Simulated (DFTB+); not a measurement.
# Energy and gradient calculation, with input and output: MoNF$_{3}$

MoNF$_{3}$, SMILES [N]#[Mo]([F])([F])[F], computed with GFN2-xTB, R-SCC, dispersion built in (DFTB+ 25.1).

The geometry comes from this level: GFN2-xTB.

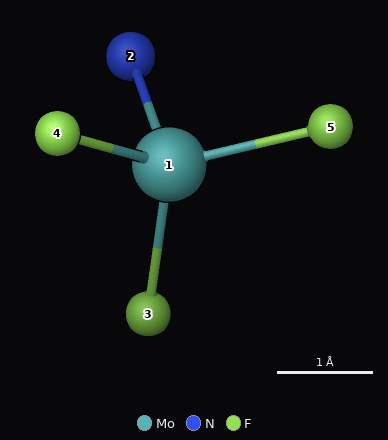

Figure 1. The structure (ball-and-stick view, seen at a tilt; atoms are numbered from 1 in the order of the input). Sticks mark near contacts. Bond lengths as drawn: F–Mo 1.79 Å and Mo–N 1.70 Å.

Input (dftb_in.hsd):
```
Geometry = GenFormat {
  <<< "start.gen"
}
Hamiltonian = xTB {
  Method = "GFN2-xTB"
  SCCTolerance = 1e-05
  Filling = Fermi {
    Temperature [K] = 300
  }
}
Analysis = {
  PrintForces = Yes
}
Options = {
  WriteResultsTag = Yes
}
ParserOptions = {
  ParserVersion = 14
}
```

File start.gen:
```
5 C
Mo N F
   1  1     -0.000990      0.000880     -0.088700
   2  2      0.008820     -0.015650      1.611470
   3  3      1.736650      0.009420     -0.516060
   4  3     -0.875650      1.509940     -0.488920
   5  3     -0.868830     -1.504590     -0.517790
```

Machine: 1 thread of Intel Xeon (Granite Rapids), 128 GiB of memory available, shared host.

Command:
```bash
dftb+ > dftb.out
```

Log:
```
|  DFTB+ development version (commit: a23bfb2)

Reading input file 'dftb_in.hsd'
Parser version: 14

--------------------------------------------------------------------------------

Processed input in HSD format written to 'dftb_pin.hsd'

Starting initialization...
--------------------------------------------------------------------------------
OpenMP threads:              1
Chosen random seed:          1005057236
Current stacksize:           unlimited
Mode:                        Static calculation
Self consistent charges:     Yes
SCC-tolerance:                 0.100000E-04
Max. scc iterations:                    100
Shell resolved Hubbard:      Yes
Spin polarisation:           No
Nr. of up electrons:            16.000000
Nr. of down electrons:          16.000000
Periodic boundaries:         No
Electronic solver:           Relatively robust
Mixer:                       Broyden mixer
Mixing parameter:                  0.200000
Nr. of chrg. vec. in memory:            100
Max. SCC-cycles:                        100
tblite library version:      0.3.0
-> parametrization:          GFN2-xTB
-> repulsion:                Yes
-> dispersion:               Yes
-> halogen bonding:          No
-> electrostatics:           Yes
   -> isotropic:             Yes
   -> anisotropic:           Yes
   -> third-order:           Yes
Electronic temperature:              0.950045E-03 H      0.258520E-01 eV
Initial charges:             Set automatically (system chrg:   0.000E+00)
Included shells:            Mo:  d, s, p
                             N:  s, p
                             F:  s, p
Extra options:
                             Mulliken analysis
                             Force calculation
Force type                   original

--------------------------------------------------------------------------------

***  Geometry step: 0

 iSCC Total electronic   Diff electronic      SCC error
    1   -0.17827179E+02    0.00000000E+00    0.32715510E+01
    2   -0.19294165E+02   -0.17827179E+02    0.49608492E+01
    3   -0.19303972E+02   -0.14669861E+01    0.41087920E+01
    4   -0.19291167E+02   -0.98066345E-02    0.10055107E+01
    5   -0.19090882E+02    0.12804576E-01    0.11019675E+01
    6   -0.19281481E+02    0.20028464E+00    0.39967850E+00
    7   -0.19283705E+02   -0.19059857E+00    0.18332473E+00
    8   -0.19286878E+02   -0.22243980E-02    0.66007013E-01
    9   -0.19288613E+02   -0.31729451E-02    0.10425298E-01
   10   -0.19288730E+02   -0.17351498E-02    0.10702533E-01
   11   -0.19288632E+02   -0.11641673E-03    0.16953628E-02
   12   -0.19288625E+02    0.97661472E-04    0.11282776E-02
   13   -0.19288626E+02    0.69979192E-05    0.14078407E-02
   14   -0.19288620E+02   -0.77007591E-06    0.36961962E-03
   15   -0.19288615E+02    0.63391495E-05    0.11637169E-03
   16   -0.19288615E+02    0.48516978E-05    0.84989174E-04
   17   -0.19288616E+02   -0.49626420E-06    0.34344612E-05

Total Energy:                      -19.2359880164 H         -523.4379 eV
Extrapolated to 0K:                -19.2359880164 H         -523.4379 eV
Total Mermin free energy:          -19.2359880164 H         -523.4379 eV
Force related energy:              -19.2359880164 H         -523.4379 eV

--------------------------------------------------------------------------------
--------------------------------------------------------------------------------
--------------------------------------------------------------------------------
Missing                                +       0.01 (100.0%)       0.01 (100.0%)
Total                                  =       0.01 (100.0%)       0.01 (100.0%)
--------------------------------------------------------------------------------
```

File detailed.out:
```
Fermi distribution function

Calculation with static geometry

********************************************************************************
 iSCC Total electronic   Diff electronic      SCC error
   17   -0.19288616E+02   -0.49626420E-06    0.34344612E-05
********************************************************************************

 Total charge:    -0.00000000

 Atomic gross charges (e)
 Atom           Charge
    1       1.05706741
    2      -0.40456130
    3      -0.21734820
    4      -0.21753964
    5      -0.21761827

Nr. of electrons (up):     32.00000000
Atom populations (up)
 Atom       Population
    1       4.94293259
    2       5.40456130
    3       7.21734820
    4       7.21753964
    5       7.21761827

l-shell populations (up)
 Atom Sh.   l       Population
    1   1   2       3.09607127
    1   2   0       0.69380683
    1   3   1       1.15305449
    2   1   0       1.61027309
    2   2   1       3.79428821
    3   1   0       1.66490102
    3   2   1       5.55244718
    4   1   0       1.66498223
    4   2   1       5.55255741
    5   1   0       1.66500773
    5   2   1       5.55261055

Orbital populations (up)
 Atom Sh.   l   m       Population  Label
    1   1   2  -2       0.59868835  d_xy
    1   1   2  -1       0.87317138  d_yz
    1   1   2   0       0.87330915  d_z2
    1   1   2   1       0.37560630  d_xz
    1   1   2   2       0.37529609  d_x2-y2
    1   2   0   0       0.69380683  s
    1   3   1  -1       0.44125710  p_y
    1   3   1   0       0.27042135  p_z
    1   3   1   1       0.44137604  p_x
    2   1   0   0       1.61027309  s
    2   2   1  -1       1.14721683  p_y
    2   2   1   0       1.50025788  p_z
    2   2   1   1       1.14681350  p_x
    3   1   0   0       1.66490102  s
    3   2   1  -1       1.78205471  p_y
    3   2   1   0       1.88251460  p_z
    3   2   1   1       1.88787786  p_x
    4   1   0   0       1.66498223  s
    4   2   1  -1       1.86078730  p_y
    4   2   1   0       1.88321863  p_z
    4   2   1   1       1.80855148  p_x
    5   1   0   0       1.66500773  s
    5   2   1  -1       1.86197504  p_y
    5   2   1   0       1.88251634  p_z
    5   2   1   1       1.80811916  p_x

Fermi level:                        -0.3799302807 H          -10.3384 eV
Band energy:                       -19.6514110272 H         -534.7421 eV
TS:                                  0.0000000000 H            0.0000 eV
Band free energy (E-TS):           -19.6514110272 H         -534.7421 eV
Extrapolated E(0K):                -19.6514110272 H         -534.7421 eV
Input / Output electrons (q):     32.0000000000     32.0000000000

Energy H0:                         -19.4149443351 H         -528.3075 eV
Energy SCC:                          0.1263282179 H            3.4376 eV
Total Electronic energy:           -19.2886161172 H         -524.8699 eV
Repulsive energy:                    0.0554730847 H            1.5095 eV
Total energy:                      -19.2359880164 H         -523.4379 eV
Extrapolated to 0:                 -19.2359880164 H         -523.4379 eV
Total Mermin free energy:          -19.2359880164 H         -523.4379 eV
Force related energy:              -19.2359880164 H         -523.4379 eV

Non-constrained calculation

SCC converged

Total Forces
    1     -0.000016030832     -0.000072824893     -0.000011662030
    2     -0.000065556976      0.000007984196     -0.000210704358
    3     -0.000203028732     -0.000010057240      0.000020035462
    4      0.000115610805     -0.000260598111      0.000092605127
    5      0.000169005735      0.000335496048      0.000109725799

Maximal derivative component:        0.335496E-03 au

Dipole moment:   -0.01466583    0.02443910   -2.49654690 au
Dipole moment:   -0.03727682    0.06211801   -6.34558979 Debye
```

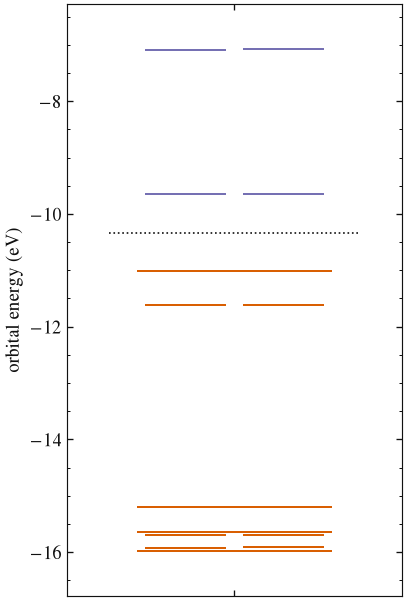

Figure 2. Orbital energies near the frontier; the dotted line parts filled from empty levels, and levels within 0.02 eV of each other stand side by side. Highest filled −11.02 eV, lowest empty −9.66 eV, 1.36 eV apart.

Key numbers:

```csv
quantity,value
outcome,converged
total energy,−19.235988 hartree
basis functions,25
largest force,0.020 eV/Å
HOMO,−11.02 eV
LUMO,−9.66 eV
dipole moment,6.35 D
peak memory,0.073 GiB
```

Remarks:

Settings noted for this run: scf_conv.

Timing: the DFTB+ run behind this (5 atoms in its input) took 0.04 s on one thread of Intel Xeon 6975P-C (Granite Rapids). The machine was shared, so the time is rough.
